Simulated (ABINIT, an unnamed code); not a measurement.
The system is WS2.

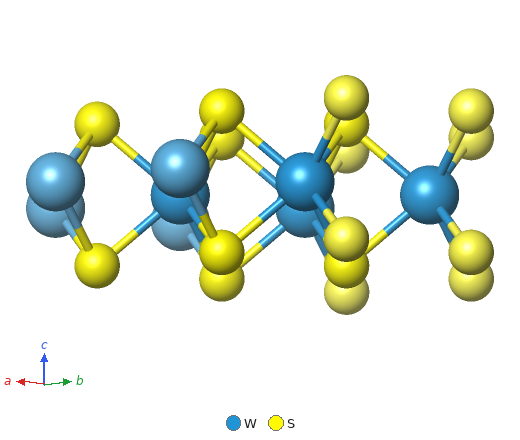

The structure (tungsten blue, sulfur yellow). 2×2×1 cells are drawn. Some periodic images of atoms are drawn too.

The cell holds 3 atoms: 1 W and 2 S. Its edges and angles: a = 3.124 Å, b = 3.124 Å, c = 16.100 Å, α = 90.0°, β = 90.0°, γ = 120.0°. Vacuum lies along c.

```xyz
3
Lattice="3.1236 0.0000 0.0000 -1.5618 2.7051 0.0000 0.0000 0.0000 16.1000" Properties=species:S:1:pos:R:3
W     0.0000    1.8034    8.0500
S     1.5618    0.9017    9.6096
S     1.5618    0.9017    6.4904
```

Computed with ABINIT 10.8.3: DFT LDA, scalar-relativistic, plane waves, PseudoDojo norm-conserving pseudopotentials. Run with cutoff 29 Ha, 9×9×1 k-mesh, nonlocal form spherical harmonics, fixed occupations, q point (0, 0, 0), field response on, tolvrs 1.00e-10. Values taken over the cell's volume include its vacuum.

**Question.** Give the Born charge (rows field, columns displacement), before the sum rule at this level of theory.

Neutrality makes the Born charges add up to zero, which they do to 0.01 e. Symmetry leaves 2 kinds of site among the 3 atoms, and equivalent atoms share their principal values. Mean Born charge (rows field, columns displacement), before the sum rule: W1 -0.5058, S2 0.2499 e.

Born charge (rows field, columns displacement), before the sum rule (e), principal values of the symmetric part by kind of site:

```tsv
atom	atoms with these values	low	middle	high	mean
W1	1	-0.7102	-0.7102	-0.0970	-0.5058
S2	2	0.0485	0.3506	0.3506	0.2499
```

In full for W1:

```
-0.7102  0.0000  0.0000
 0.0000 -0.7102  0.0000
 0.0000  0.0000 -0.0970
```

Measured cost of this study's runs, whether or not they are used above (ABINIT, LDA, WS2, 3 atoms, k-mesh 9×9×1, cutoff 29 Ha), all on 8 MPI ranks of AMD EPYC 9R45 (Zen 5), shared host:

| run | wall time |
| --- | --- |
| single point | 13 s |
| zone-centre linear response | 2.2 min |

Each time is that of one step. Some steps read the files of earlier runs, which need not all be listed here.

[Host names and launcher messages were left out of these logs when they were recorded.]

[Logs are printed without paths, hosts, clocks, repeated set-up lines and the standing remarks that a program may print on its own settings, such as how far it seeks lower states.]

[Hosts, paths, dates, database ids (printed as entryN), source tags and the programs' standing remarks are cut or masked in the printed files.]
